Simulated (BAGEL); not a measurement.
# CH5ClSi ((chlorosilyl)methane): HF/3-21G (density fitting with qzvpp-jkfit)

What is the vertical ionisation energy of CH5ClSi ((chlorosilyl)methane) at HF/3-21G (density fitting with qzvpp-jkfit)? 

The calculation is run with BAGEL 1.2.2.

8 further runs of the same task are left out: 6 that didn't finish, 2 set aside as unsound or not needed.

### 1 The system as given

The species is CH5ClSi (8 atoms), meant as a singlet with charge 0. As SMILES, `C[SiH2]Cl`. Geometry: relaxed at PBE0-D4/def2-TZVP.

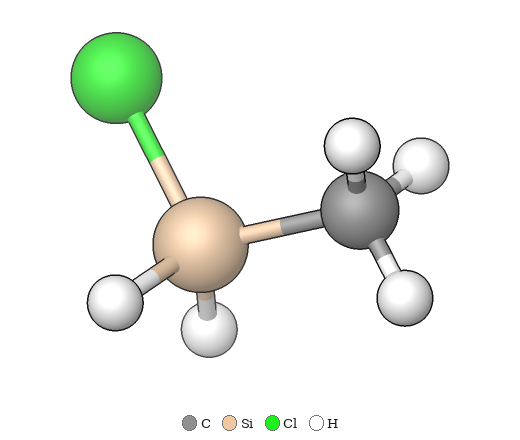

Viewed from a chosen angle; carbon grey, silicon light orange, chlorine green, hydrogen white.

### 2 The energy at HF/3-21G (density fitting with qzvpp-jkfit)

Contents of hf.json:

```json
{ "bagel" : [

{
  "title" : "molecule",
  "basis" : "3-21g",
  "df_basis" : "qzvpp-jkfit",
  "angstrom" : true,
  "geometry" : [
    { "atom" : "C", "xyz" : [      -0.612000,       0.785400,      -0.173000 ] },
    { "atom" : "Si", "xyz" : [       0.439700,      -0.728800,       0.049300 ] },
    { "atom" : "Cl", "xyz" : [       1.888000,      -0.363900,       1.471100 ] },
    { "atom" : "H", "xyz" : [      -1.381300,       0.598900,      -0.927600 ] },
    { "atom" : "H", "xyz" : [      -0.006500,       1.632700,      -0.500600 ] },
    { "atom" : "H", "xyz" : [      -1.105800,       1.054800,       0.762800 ] },
    { "atom" : "H", "xyz" : [       1.139100,      -1.095500,      -1.206300 ] },
    { "atom" : "H", "xyz" : [      -0.361200,      -1.883600,       0.524300 ] }
  ]
},

{
  "title" : "hf"
},

{
  "title" : "print",
  "file" : "orbitals.molden",
  "orbitals" : true
}

]}
```

Command:

```sh
$ BAGEL_NUM_THREADS=1 BAGEL hf.json > hf.out
```

Standard output:

```text
* using 1 threads per process

  ===============================================================
  ===============================================================

  *** Geometry ***

  { "atom" : "C", "xyz" : [     -1.156512,      1.484191,     -0.326923 ] },
  { "atom" : "Si", "xyz" : [      0.830913,     -1.377232,      0.093163 ] },
  { "atom" : "Cl", "xyz" : [      3.567803,     -0.687671,      2.779976 ] },
  { "atom" : "H", "xyz" : [     -2.610279,      1.131757,     -1.752910 ] },
  { "atom" : "H", "xyz" : [     -0.012283,      3.085356,     -0.945997 ] },
  { "atom" : "H", "xyz" : [     -2.089659,      1.993283,      1.441483 ] },
  { "atom" : "H", "xyz" : [      2.152587,     -2.070195,     -2.279577 ] },
  { "atom" : "H", "xyz" : [     -0.682569,     -3.559488,      0.990783 ] },

  Number of auxiliary basis functions:      421

  Since a DF basis is specified, we compute 2- and 3-index integrals:
    o Being stored without compression. Storage requirement is 0.007 GB

  Number of basis functions:       45
  Number of electrons      :       42

    * METHOD: MOLECULE                             0.12

  *** RHF ***

  === Nuclear Repulsion ===
   147.7059479230

      * DIIS with orbital gradients will be used.

  === RHF iteration (3-21g) ===
      0       -785.23983563          0.01518210           0.03
      1       -785.29078080          0.00468133           0.02
      2       -785.29596035          0.00110537           0.02
      3       -785.29625598          0.00011687           0.02
      4       -785.29626132          0.00003083           0.02
      5       -785.29626199          0.00000816           0.02
      6       -785.29626203          0.00000183           0.02
      7       -785.29626203          0.00000046           0.02
      8       -785.29626203          0.00000007           0.02
      9       -785.29626203          0.00000002           0.02
     10       -785.29626203          0.00000001           0.02
    * SCF iteration converged.

    * Permanent dipole moment:
           (    0.968437,    -0.073366,     0.806382) a.u.

    * METHOD: HF                                   0.36

    * METHOD: PRINT                                0.01

  ===============================================================
```

Run time: 0.62 s. Hardware: 1 thread of Arm Neoverse V1, shared host; peak memory 0.081 GiB.

### 3 The doublet cation at the same level

Contents of input.json:

```json
{ "bagel" : [

{
  "title" : "molecule",
  "basis" : "3-21g",
  "df_basis" : "qzvpp-jkfit",
  "angstrom" : true,
  "geometry" : [
    { "atom" : "C", "xyz" : [      -0.612000,       0.785400,      -0.173000 ] },
    { "atom" : "Si", "xyz" : [       0.439700,      -0.728800,       0.049300 ] },
    { "atom" : "Cl", "xyz" : [       1.888000,      -0.363900,       1.471100 ] },
    { "atom" : "H", "xyz" : [      -1.381300,       0.598900,      -0.927600 ] },
    { "atom" : "H", "xyz" : [      -0.006500,       1.632700,      -0.500600 ] },
    { "atom" : "H", "xyz" : [      -1.105800,       1.054800,       0.762800 ] },
    { "atom" : "H", "xyz" : [       1.139100,      -1.095500,      -1.206300 ] },
    { "atom" : "H", "xyz" : [      -0.361200,      -1.883600,       0.524300 ] }
  ]
},

{
  "title" : "uhf",
  "charge" : 1,
  "nopen" : 1
},

{
  "title" : "print",
  "file" : "orbitals.molden",
  "orbitals" : true
}

]}
```

Command:

```sh
$ BAGEL_NUM_THREADS=1 BAGEL input.json > input.out
```

Standard output:

```text
* using 1 threads per process

  ===============================================================
  ===============================================================

  *** Geometry ***

  { "atom" : "C", "xyz" : [     -1.156512,      1.484191,     -0.326923 ] },
  { "atom" : "Si", "xyz" : [      0.830913,     -1.377232,      0.093163 ] },
  { "atom" : "Cl", "xyz" : [      3.567803,     -0.687671,      2.779976 ] },
  { "atom" : "H", "xyz" : [     -2.610279,      1.131757,     -1.752910 ] },
  { "atom" : "H", "xyz" : [     -0.012283,      3.085356,     -0.945997 ] },
  { "atom" : "H", "xyz" : [     -2.089659,      1.993283,      1.441483 ] },
  { "atom" : "H", "xyz" : [      2.152587,     -2.070195,     -2.279577 ] },
  { "atom" : "H", "xyz" : [     -0.682569,     -3.559488,      0.990783 ] },

  Number of auxiliary basis functions:      421

  Since a DF basis is specified, we compute 2- and 3-index integrals:
    o Being stored without compression. Storage requirement is 0.007 GB

  Number of basis functions:       45
  Number of electrons      :       42

    * METHOD: MOLECULE                             0.13

  *** Open-shell HF ***

  === Nuclear Repulsion ===
   147.7059479230

      * DIIS with orbital gradients will be used.

  === UHF iteration (3-21g) ===
      0       -784.76455703          0.03351374           0.05
      1       -784.85451714          0.01384730           0.05
      2       -784.87125491          0.00632457           0.05
      3       -784.87785253          0.00315840           0.05
      4       -784.88253345          0.00297027           0.05
      5       -784.88713464          0.00288440           0.05
      6       -784.89716335          0.00151770           0.05
      7       -784.89879627          0.00105861           0.05
      8       -784.89860435          0.00109677           0.05
      9       -784.89917782          0.00013278           0.05
[... 24 lines of this table left out ...]
     34       -784.89924029          0.00000003           0.04
     35       -784.89924029          0.00000003           0.05
     36       -784.89924029          0.00000002           0.05
     37       -784.89924029          0.00000001           0.05
    * SCF iteration converged.

    * S^2 (UHF) is 0.7559

    * Permanent dipole moment:
           (   -0.110743,     0.273260,     0.028754) a.u.

    * METHOD: UHF                                  1.87

    * METHOD: PRINT                                0.01

  ===============================================================
```

Run time: 2.1 s. Hardware: 1 thread of Arm Neoverse V1, shared host; peak memory 0.081 GiB.

### 4 Summary of results

Level: HF/3-21G (density fitting with qzvpp-jkfit).

```
                                          quantity          value
                     singlet CH5ClSi: total energy  -785.29626 Eh
                    singlet CH5ClSi: dipole moment         3.21 D
                      singlet CH5ClSi: HOMO energy      -11.98 eV
                      singlet CH5ClSi: LUMO energy        3.73 eV
                    singlet CH5ClSi: HOMO–LUMO gap       15.71 eV
                      doublet cation: total energy  -784.89924 Eh
                              doublet cation: ⟨S²⟩          0.756
vertical ionisation energy (to the doublet cation)      10.804 eV
```

**Reading.** Removing an electron at fixed nuclei costs 10.80 eV (249 kcal/mol). −ε(HOMO) before ionisation, 11.98 eV, is 1.18 eV above this ionisation energy.
